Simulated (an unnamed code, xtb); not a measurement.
**Redistribution: C2H5I + C2H3ClF2 → CH2ClI + C3H6F2**

Species: C2H5I `CCI`, singlet; C2H3ClF2 `FCC(F)Cl`, singlet; CH2ClI (chloroiodomethane) `ClCI`, singlet; C3H6F2 `CC(F)CF`, singlet. The partners trade CH3 for Cl; both sit on C, so the bond types are kept.

Shapes, held fixed at every level: PBE0-D4/def2-TZVP. Flexible molecules stand in one conformer, not always the lowest. Programs: unnamed code, xtb 6.7.1. The zero-point and thermal change to 298 K, harmonic and unscaled (PBE0-D4/def2-TZVP), is -0.5 kJ/mol.

```csv
level,kind,ΔH(298 K) (kJ/mol),less CCSD(T)/def2-TZVPP,core time (sum over the molecules)
GFN0-xTB,semi-empirical,+3.4,-10.3,–
SPW92/def2-TZVPP,LDA,+14.4,+0.7,11 s
r2SCAN-D4/def2-TZVPP,meta-GGA,+14.7,+1.0,46 s
B3LYP-D4/def2-TZVPP,global hybrid,+11.2,-2.5,35 s
BHLYP-D4/def2-TZVPP,global hybrid,+11.3,-2.4,28 s
wB97M-V/def2-TZVPP,range-separated hybrid,+12.4,-1.3,96 s
B2PLYP/def2-TZVPP,double hybrid,+12.2,-1.5,47 s
MP2/def2-TZVPP,perturbation theory,+14.5,+0.8,–
CCSD(T)/def2-TZVPP,coupled cluster or CI,+13.7,0.0,15 min
```

The highest level, CCSD(T)/def2-TZVPP, gives ΔH(298 K) = +13.7 kJ/mol; the levels span +3.4 to +14.7. The column of differences is taken from that level and isn't an error. No measured value is set beside it here. For atoms past krypton def2 sets carry core potentials with scalar relativity. Correlated rows may include outer-core shells of I, which these sets cover unevenly. Core time is wall time times threads, on shared x86 and Arm servers, and rough.

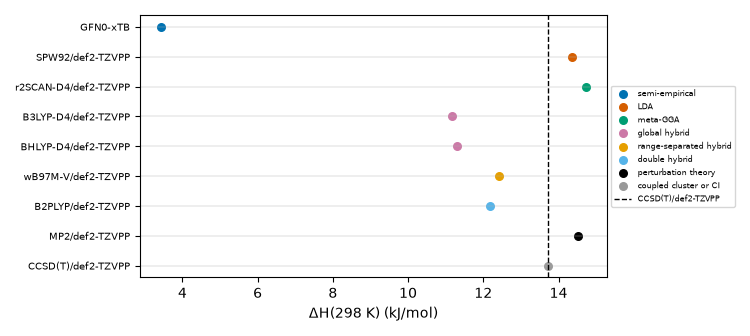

The values of the table, level by level.

Timing: 53 timed runs behind this, on 1 to 4 threads of various AMD EPYC, Arm Neoverse and Intel Xeon processors (where recorded). Of these: CCSD(T)/def2-TZVPP single point in the unnamed code (4 runs, 5 to 11 atoms), 8 s to 2.5 min each on 2 to 4 threads. The times give a sense of scale. Some hosts were shared with other jobs. The unnamed code was a development build.
